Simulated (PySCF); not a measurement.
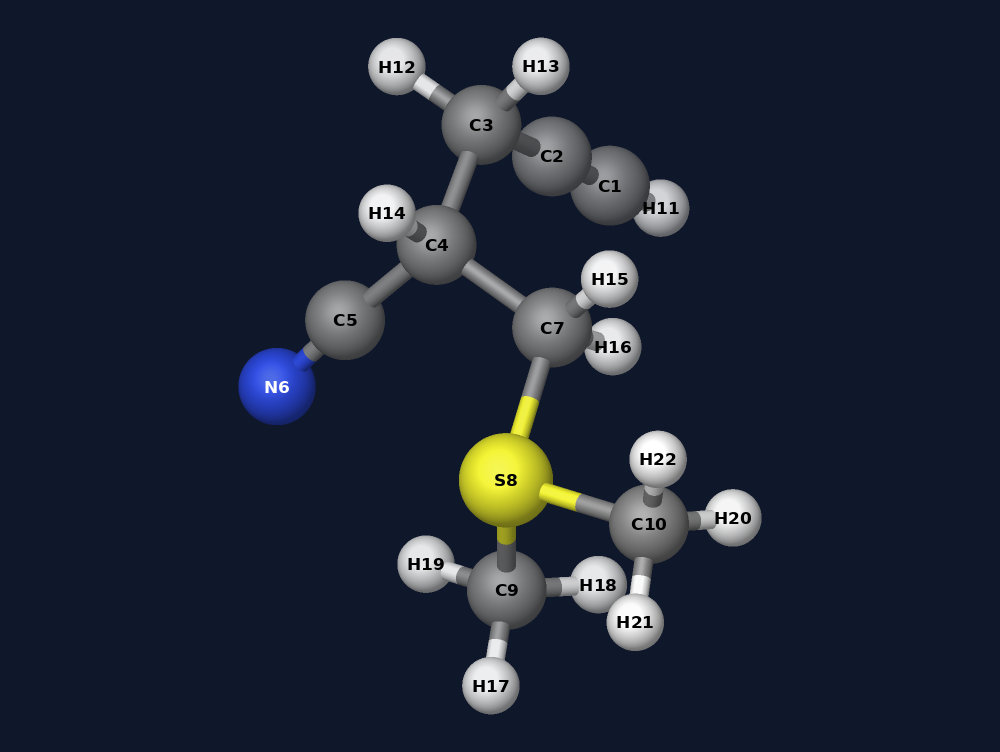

The species has charge +1 and is a spin singlet. The geometry was computed by an optimisation with PBE0-D3(BJ)/def2-SVP. No frequency run is at hand to confirm it as a minimum. Electric field gradients from the ground-state density, PBE0/pcSseg-1 in chloroform (IEF-PCM) (PySCF 2.14.0), non-relativistic apart from any core potentials.

Give the largest field-gradient component, the quadrupole coupling constant and the asymmetry for 14N at N6 (Q = 20.44 mb), 33S at S8 (Q = −67.81 mb).

```
atom  V_zz (a.u.)  e²qQ/h (MHz)     η
  N6       −0.922         −4.43  0.08
  S8       −2.093          33.3  0.08
```

The PBE0/pcSseg-1 NMR shielding run behind this (22 atoms in its input) took 2.9 min of wall time on one thread (processor not recorded).
